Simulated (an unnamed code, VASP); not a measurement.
# NF3 in two plane-wave programs

Wanted: the spread between two codes on one cell, functional and k mesh. The structure shown is the end of the VASP relaxation below.

Program: the unnamed code. Level of theory: plane waves, with VASP 6.6.1 beside it; single point at RPBE with D3(BJ). Results are calculated unless marked as measured.

**1. The starting structure**

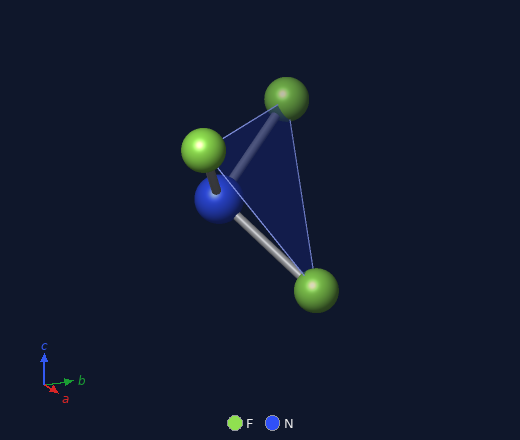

Start, viewed slightly off an axis; fluorine green, nitrogen blue.

The cell holds 4 atoms: 3 F and 1 N. Cell: a = 13.000 Å, b = 13.500 Å, c = 14.000 Å, α = 90.0°, β = 90.0°, γ = 90.0°. Vacuum lies along a, b and c.

**2. VASP: relaxation, RPBE with D3(BJ)**

This run makes the geometry at which the two programs are then compared.

Lines of VASP's logs that name or quote its potential files are left out.

Contents of INCAR:

```
SYSTEM = NF3
PREC = Normal
ENCUT = 400
EDIFF = 1E-05
NELM = 120
ISMEAR = 0
SIGMA = 0.01
LREAL = Auto
ALGO = Fast
GGA = RP
IVDW = 12
LORBIT = 11
LWAVE = .FALSE.
LCHARG = .FALSE.
NCORE = 4
IBRION = 2
NSW = 40
ISIF = 2
EDIFFG = -0.03
POTIM = 0.4
ISYM = 0
```

Contents of POSCAR:

```
NF3
1.0
   13.0000000000      0.0000000000      0.0000000000
    0.0000000000     13.5000000000      0.0000000000
    0.0000000000      0.0000000000     14.0000000000
F N
3 1
Direct
    0.5580367300      0.4423888700      0.5604785600
    0.4419632700      0.5576111300      0.5605857100
    0.5443523600      0.5415509000      0.4394142900
    0.4894065500      0.4901609300      0.5045928600
```

Contents of KPOINTS:

```
Automatic mesh
0
Gamma
1 1 1
0 0 0
```

Potentials, in the order of the species: F and N (PBE family, release 64).

Run with:

```bash
$ mpirun -np 4 vasp_gam
```

Numbers of over 12 decimals in the logs are rounded to 6 here.

What it wrote:

```text
[banner, memory and clock lines left out]
running    4 mpi-ranks, on    1 nodes
 distrk:  each k-point on    4 cores,    1 groups
 distr:  one band on    4 cores,    1 groups

 POSCAR found type information on POSCAR F N
 POSCAR found :  2 types and       4 ions
|                                                                             |
|               ----> ADVICE to this user running VASP <----                  |
|                                                                             |
|     You have a (more or less) 'small supercell' and for smaller cells       |
|     it is recommended to use the reciprocal-space projection scheme!        |
|     The real-space optimization is not efficient for small cells and it     |
|     is also less accurate ...                                               |
|     Therefore, set LREAL=.FALSE. in the INCAR file.                         |
|                                                                             |

|                                                                             |
|               ----> ADVICE to this user running VASP <----                  |
|                                                                             |
|     You enforced a specific xc type in the INCAR file but a different       |
|     [... a line on the potential file left out ...]
|     I HOPE YOU KNOW WHAT YOU ARE DOING!                                     |
|                                                                             |

 LDA part: xc-table for (Slater+PW92), standard interpolation
 POSCAR, INCAR and KPOINTS ok, starting setup
 FFT: planning ... GRIDC
 FFT: planning ... GRID_SOFT
 FFT: planning ... GRID
 WAVECAR not read
 entering main loop
       N       E                     dE             d eps       ncg     rms          rms(c)
DAV:   1     0.265387361730E+03    0.26539E+03   -0.65773E+03    50   0.718E+02
DAV:   2     0.928972944686E+02   -0.17249E+03   -0.17202E+03    67   0.173E+02
DAV:   3    -0.296588914164E+01   -0.95863E+02   -0.95806E+02    51   0.919E+01
DAV:   4    -0.160708473533E+02   -0.13105E+02   -0.13104E+02    36   0.480E+01
DAV:   5    -0.162712517074E+02   -0.20040E+00   -0.20036E+00    52   0.646E+00    0.102E+01
RMM:   6    -0.146702223287E+02    0.16010E+01   -0.47427E+00    34   0.144E+01    0.518E+00
RMM:   7    -0.145292794483E+02    0.14094E+00   -0.79400E-01    34   0.651E+00    0.229E+00
RMM:   8    -0.145164153397E+02    0.12864E-01   -0.18366E-01    34   0.342E+00    0.356E-01
RMM:   9    -0.145172995755E+02   -0.88424E-03   -0.21958E-02    36   0.108E+00    0.172E-01
RMM:  10    -0.145180799446E+02   -0.78037E-03   -0.68672E-03    35   0.544E-01    0.989E-02
RMM:  11    -0.145180808315E+02   -0.88690E-06   -0.19374E-03    34   0.314E-01    0.429E-02
RMM:  12    -0.145182080364E+02   -0.12720E-03   -0.43195E-04    36   0.121E-01    0.124E-02
RMM:  13    -0.145182386602E+02   -0.30624E-04   -0.82637E-05    26   0.478E-02    0.776E-03
RMM:  14    -0.145183336583E+02   -0.94998E-04   -0.22107E-05    23   0.245E-02    0.341E-03
RMM:  15    -0.145183573251E+02   -0.23667E-04   -0.39060E-06    19   0.105E-02    0.338E-03
RMM:  16    -0.145184003529E+02   -0.43028E-04   -0.11476E-05    22   0.127E-02    0.139E-03
RMM:  17    -0.145184125791E+02   -0.12226E-04   -0.28429E-06    15   0.778E-03    0.858E-04
RMM:  18    -0.145184218105E+02   -0.92314E-05   -0.17487E-06    14   0.643E-03
   1 F= -.14691311E+02 E0= -.14691311E+02  d E =-.146913E+02
[...]
2 F= -.14453054E+02 E0= -.14453054E+02  d E =0.238257E+00
[...]
3 F= -.15065906E+02 E0= -.15065906E+02  d E =-.374595E+00
[...]
4 F= -.15065784E+02 E0= -.15065784E+02  d E =-.374473E+00
[...]
5 F= -.15068683E+02 E0= -.15068683E+02  d E =-.289902E-02
[...]
6 F= -.15068771E+02 E0= -.15068771E+02  d E =-.298639E-02
[...]
7 F= -.15068778E+02 E0= -.15068778E+02  d E =-.745867E-05
 trial-energy change:   -0.000007  1 .order    0.000017   -0.001026    0.001059
 step:   0.4544(harm=  0.4544)  dis= 0.00141  next Energy=   -15.069023 (dE=-0.253E-03)
 bond charge predicted
       N       E                     dE             d eps       ncg     rms          rms(c)
DAV:   1    -0.148983675111E+02   -0.37634E-03   -0.52445E-02    34   0.216E+00    0.816E-02
RMM:   2    -0.148983459587E+02    0.21552E-04   -0.94090E-04    34   0.285E-01    0.409E-02
RMM:   3    -0.148983605951E+02   -0.14636E-04   -0.96976E-05    33   0.928E-02    0.174E-02
RMM:   4    -0.148983729821E+02   -0.12387E-04   -0.20928E-05    23   0.392E-02    0.629E-03
RMM:   5    -0.148983748410E+02   -0.18588E-05   -0.28093E-06    21   0.142E-02
   8 F= -.15069055E+02 E0= -.15069055E+02  d E =-.284354E-03
 curvature:  -0.23 expect dE=-0.938E-06 dE for cont linesearch -0.956E-07
 trial: gam=-0.01619 g(F)=  0.411E-05 g(S)=  0.000E+00 ort = 0.216E-04 (trialstep = 0.830E+00)
 search vector abs. value=  0.370E-05
 reached required accuracy - stopping structural energy minimisation
```

Parts of OUTCAR (step 2):

```text
ion  position               nearest neighbor table
   1  0.558  0.442  0.560-   4 1.35
   2  0.442  0.558  0.561-   4 1.35
   3  0.544  0.542  0.439-   4 1.35
   4  0.489  0.490  0.505-   2 1.35   1 1.35   3 1.35

 Found      1 irreducible k-points:

   k-points           NKPTS =      1   k-points in BZ     NKDIM =      1   number of bands    NBANDS=     17

   dimension x,y,z NGX =    64 NGY =   70 NGZ =   70
   dimension x,y,z NGXF=   128 NGYF=  140 NGZF=  140

   ENCUT  =  400.0 eV  29.40 Ry    5.42 a.u.  21.20 22.02 22.83*2*pi/ulx,y,z

   NELECT =      26.0000    total number of electrons

 k-points in reciprocal lattice and weights: Automatic mesh
   0.00000000  0.00000000  0.00000000       1.000

 Edisp (eV)   -0.17078

 average (electrostatic) potential at core
       1 -87.5934       2 -87.5941       3 -87.5934       4 -80.2575

 E-fermi :  -8.7052

 k-point     1 :       0.0000    0.0000    0.0000
  band No.  band energies     occupation
    ...
      9     -11.5366      2.00000
     10     -10.5255      2.00000
     11     -10.5240      2.00000
     12     -10.1281      2.00000
     13      -8.8061      2.00000
     14      -2.3160      0.00000
     15      -1.9687      0.00000
     16      -1.9652      0.00000
     17      -0.2829      0.00000

 Edisp (eV)   -0.17068

  Total      -3.76835    -3.81612    -3.65873    -0.21332    -0.14952    -0.14998
  in kB      -2.45729    -2.48844    -2.38581    -0.13910    -0.09750    -0.09780
  external pressure =       -2.44 kB  Pullay stress =        0.00 kB

  energy-cutoff  :      400.00
  volume of cell :     2457.00
      direct lattice vectors                 reciprocal lattice vectors
    13.000000000  0.000000000  0.000000000     0.076923077  0.000000000  0.000000000
     0.000000000 13.500000000  0.000000000     0.000000000  0.074074074  0.000000000
     0.000000000  0.000000000 14.000000000     0.000000000  0.000000000  0.071428571

 POSITION                                       TOTAL-FORCE (eV/Angst)
 -----------------------------------------------------------------------------------
      7.28373      5.97652      7.86880         0.002183      0.002314      0.001110
      5.74998      7.55651      7.86994        -0.006769     -0.002972     -0.004467
      7.10283      7.33619      6.14755         0.001078      0.000555      0.002403
      6.30232      6.55889      7.02471         0.003507      0.000103      0.000953
 -----------------------------------------------------------------------------------
    total drift:                                0.006096     -0.002253     -0.009745

  FREE ENERGIE OF THE ION-ELECTRON SYSTEM (eV)
  ---------------------------------------------------
  free  energy   TOTEN  =       -15.0690552016 eV

  energy  without entropy=      -15.0690552016  energy(sigma->0) =      -15.06905520

 reached required accuracy - stopping structural energy minimisation

 total charge
# of ion       s       p       d       tot
------------------------------------------
    1        1.802   4.273   0.000   6.075
    2        1.802   4.273   0.000   6.075
    3        1.802   4.273   0.000   6.075
    4        1.370   2.010   0.000   3.380
--------------------------------------------------
tot          6.777  14.829   0.000  21.606
```

CONTCAR:

```
NF3
   1.00000000000000
    13.0000000000000000    0.0000000000000000    0.0000000000000000
     0.0000000000000000   13.5000000000000000    0.0000000000000000
     0.0000000000000000    0.0000000000000000   14.0000000000000000
  F               N
     3     1
Direct
     0.5602869248114787    0.4427048801511284    0.5620570099000439
     0.4423065100037373    0.5597411762917976    0.5621389071857629
     0.5463718596613033    0.5434217965498822    0.4391106478531857
     0.4847936155234768    0.4858439770071906    0.5017648550610098
```

**3. The unnamed code: single point, RPBE with D3(BJ)**

The unnamed code runs on its default PAW (the set named soft_2) files.

The same cell, functional, mesh and smearing now go to the unnamed code, which takes its cutoff from its data sets.

Contents of input.yaml:

```yaml
crystal:
  lattice:
    - [13.0, 0.0, 0.0]
    - [0.0, 13.5, 0.0]
    - [0.0, 0.0, 14.0]
  atoms:
    - { symbol: F, position: [0.56028692, 0.44270488, 0.56205701] }
    - { symbol: F, position: [0.44230651, 0.55974118, 0.56213891] }
    - { symbol: F, position: [0.54637186, 0.5434218, 0.43911065] }
    - { symbol: "N", position: [0.48479362, 0.48584398, 0.50176486] }
hamiltonian:
  xc: rpbe
  pseudopotentials: { kind: paw }
  dispersion: d3bj
kpoints:
  mp_grid: { grid: [1, 1, 1] }
scf:
  occupations: { method: gaussian, width: 0.01 }
  n_extra_bands: 5
output:
  forces: true
  eigenvalues: true
```

Run with:

```bash
$ dft run input.yaml --threads 4 --pin off --max-ram 9216MiB --backend cpu --events-out ev --progress --plain --runs-dir out
```

What it wrote:

```text
scf.n_extra_bands = 5 over 13 filled bands (N_el = 26.0): the run solves 18 bands
Engine: dft, x86_64-unknown-linux-gnu
Pseudopotentials: kind: paw
Pseudopotential: F, paw, valence charge 7, recommended cutoff 420 eV (normal), F.paw
Pseudopotential: N, paw, valence charge 5, recommended cutoff 420 eV (normal), N.paw
Functional definition: RPBE
  parameter kappa = 0.804
  parameter beta = 0.066725
  exchange = rpbe_x(kappa = kappa, mu = beta*pi^2/3)
  correlation = pbe_c(beta = beta)
Crystal: 4 atoms, lattice volume = 2457.000 Å³
Basis set: ecut = 420 eV, 48037 PW (Γ), exchange–correlation on 180×192×192 points (8 copies of the dense FFT grid, shifted against one another)
Bands: 18, of which v1, the nominal top of the filled ones, is band 13 counted from 1 (12 counted from 0)
Symmetry: 1 space group operations
Space group: P1 (ITA 1), of the structure as read, at distance tolerance 1.3e-4 Å
k-points: 1
Non-local potential: F, projectors of the file, l = 0: 2, l = 1: 2, l = 2: 1
Non-local potential: N, projectors of the file, l = 0: 2, l = 1: 2, l = 2: 1
PAW form: soft (Blöchl's): semilocal exchange-correlation on the pseudo side does not see the compensation charge
PAW frozen core: F, regenerated for the run's functional, and the local potential with it (the file was generated under x = pbe(κ = 0.804, μ = 0.219515), c = pbe(β = 0.066725))
PAW frozen core: N, regenerated for the run's functional, and the local potential with it (the file was generated under x = pbe(κ = 0.804, μ = 0.219515), c = pbe(β = 0.066725))
PAW one-centre angular grid: F, 110 points (default); XC on 64 Gauss nodes
PAW one-centre angular grid: N, 110 points (default); XC on 64 Gauss nodes
Initial density: superposition of atomic densities (neutral atoms: chi_scale 0, normalization atom), corrected by the library's trained network
Initial wavefunctions: pseudopotential atomic-orbital guess
Functional: x = rpbe, c = pbe(β = 0.066725)
SCF iter   1: F=—  HF=-2810.982593 eV  |F-HF|=—  |Δ(HF+E_count)|=         —  Δρ=1.11e-3  dr2=1.72e-2  ethr=1.77e-3  ⟨swp⟩=7.0  Hψ=103  notcnv=0
preconditioner: auto → Resta (q_TF=auto, 1.278 Å⁻¹)  ε∞=1.1  [insulator: Δε(μ)=6.682 eV  Ē_g=11.647 eV  σ=0.010 eV  W_gap=1.00  n_scr=80 (ndim 8)  ℏωp=3.4 eV  f_vac=0.954  D(μ)=0.00/eV (n_scr^D=0)  ε∞_Penn≈1.1  vacuum switching on, ρ_ref=9.8e-3 e/Å³]
SCF iter   2: F=—  HF=-2810.988077 eV  |F-HF|=—  |Δ(HF+E_count)|=   5.48e-3  Δρ=7.55e-4  dr2=8.30e-3  ethr=6.61e-5  ⟨swp⟩=4.0  Hψ=45  notcnv=0  defer=1
SCF iter   3: F=—  HF=-2810.989556 eV  |F-HF|=—  |Δ(HF+E_count)|=   1.48e-3  Δρ=3.18e-4  dr2=1.62e-3  ethr=3.19e-5  ⟨swp⟩=4.0  Hψ=34  notcnv=0  defer=1
SCF iter   4: F=—  HF=-2810.991553 eV  |F-HF|=—  |Δ(HF+E_count)|=   2.00e-3  Δρ=1.32e-4  dr2=2.59e-4  ethr=6.21e-6  ⟨swp⟩=6.0  Hψ=34  notcnv=0  defer=1
SCF iter   5: F=—  HF=-2810.992452 eV  |F-HF|=—  |Δ(HF+E_count)|=   8.98e-4  Δρ=3.24e-5  dr2=1.42e-5  ethr=9.96e-7  ⟨swp⟩=5.0  Hψ=31  notcnv=0  defer=1
SCF iter   6: F=—  HF=-2810.992726 eV  |F-HF|=—  |Δ(HF+E_count)|=   2.74e-4  Δρ=3.82e-6  dr2=1.39e-7  ethr=5.46e-8  ⟨swp⟩=4.0  Hψ=33  notcnv=0  defer=1
SCF iter   7: F=-2810.992732 eV  HF=-2810.992732 eV  |F-HF|=7.80e-8  |Δ(HF+E_count)|=   5.88e-6  Δρ=9.90e-7  dr2=1.53e-8  ethr=3.85e-10  ⟨swp⟩=17.0  Hψ=111  notcnv=0
SCF 1 converged in 7 iterations: F = -2810.992732 eV  dr2 = 1.53e-8
  greatest PAW one-centre occupation: 0.940 electrons in one spin orbital (limit 2), on the F atom at site 1 (counted from 0), in its partial waves of l = 0
SCF converged after 7 iterations
Free energy (F): -2810.992732 eV
Harris-Foulkes:  -2810.992732 eV  (|F-HF|=7.80e-8)
Internal energy: -2810.992732 eV  (E = F + TS)
E sigma→0 (E₀):  -2810.992732 eV
Fermi energy:    -5.436919 eV
--- Per-component energies (eV) ---
  E_band       = -446.888420
  E_kinetic    = 734.742372
  E_local      = -6736.853521  (includes V_loc(G=0)·N_el)
  E_nonlocal   = 261.856912
  E_hartree    = 2940.313276
  E_xc         = -296.597655
  E_vxc        = -377.676734  (∫ρ·V_xc dr)
  E_paw        = -730.066050  (= ΣΔE_a)
  E_vpaw       = -209.590809  (= ΣTr[D̂ρ^β])
  E_aug_tail   = 0.006213  (compensation charges beyond the density's cutoff)
  E_ewald      = 1015.863118
  E_disp       = -0.170679  (pairwise vdW)
  E_core_change = -0.086718  (= ΣΔE_core)
  E_smearing   = -0.000000  (= −TS)
  E_closure    = -0.000000  (closes the sum)
  Σ components = -2810.992732   (vs F -2810.992732, Δ=0.00e0)
--- Forces (eV/Å), atoms counted from 1 ---
  atom   1  F     -0.20911750     0.13240202    -0.17381535
  atom   2  F      0.12738651    -0.21173766    -0.17526327
  atom   3  F     -0.16764395    -0.16019683     0.18939391
  atom   4  N      0.24938919     0.23960449     0.15962460
  max |Σ_I F_I| component: 7.20e-5 eV/Å
--- Band table (eV) ---
  k-point 0: bands = [... 9 lower, -10.4518, -10.4505, -10.0656, -8.7275, -2.1464, -1.8083, -1.8052, -0.2255, ... 1 higher]
```

It took 4.2 s on 4 threads of AMD EPYC 7R43, shared host; peak memory 1.2 GiB.

**4. Comparison**

Known differences besides the PAW data sets themselves: the cutoff is 420 eV in the unnamed code and 400 eV in VASP (PREC = Normal, projectors in real space); the unnamed code makes its cores anew for this functional, VASP keeps those of its PBE data sets; VASP leaves aspherical gradient terms in its spheres out (LASPH is not set), the unnamed code keeps them. Total energies have different zeros and are not compared.

Both answers:

```tsv
quantity	unnamed code	VASP	difference
gap on the k mesh (eV)	6.581	6.490	+0.091
```

At this near-relaxed geometry the largest component of a force difference is 246 meV/Å.

**5. Looking for the cause**

The difference is large enough to ask for its cause, so further runs change the set-up of one program at a time, as the table lists.

```tsv
run	r.m.s. force difference (meV/Å)
as above	186
The unnamed code's larger PAW set (cutoff 1300 eV)	198
norm-conserving potentials (cutoff 1320 eV)	151
```

Wall times of the further runs, in the table's order: the unnamed code 22 s and the unnamed code 18 s, on 4 threads of AMD EPYC 7R43 (Zen 3), shared host.

**6. What came out**

| Item | Value |
| --- | --- |
| r.m.s. force difference (single point, RPBE with D3(BJ)) | 186 meV/Å |
| difference in gap on the k mesh (single point, RPBE with D3(BJ)) | 0.091 eV |

In words: The r.m.s. force difference is 186 meV/Å (single point, RPBE with D3(BJ)), beyond the 12 meV/Å picked in this series as the mark of a large difference. Also far apart in the single point, RPBE with D3(BJ) pair: the difference in gap on the k mesh, 0.091 eV. For single point, RPBE with D3(BJ): no further run halves the r.m.s. force difference; only the unnamed code's side was varied, and the unnamed code's runs with other potentials lie closer to each other than to VASP, which for this quantity points to VASP's side; this was not tested here. Differences of this kind measure data sets and numerical settings, not the functional's error against experiment.

[Lines on the potential files, build, host, timing and source positions are cut from VASP's logs without a mark.]

[Logs are printed without paths, hosts, clocks, repeated set-up lines and the standing remarks that a program may print on its own settings, such as how far it seeks lower states.]

[Hosts, paths, dates, database ids (printed as entryN), source tags and the programs' standing remarks are cut or masked in the printed files.]
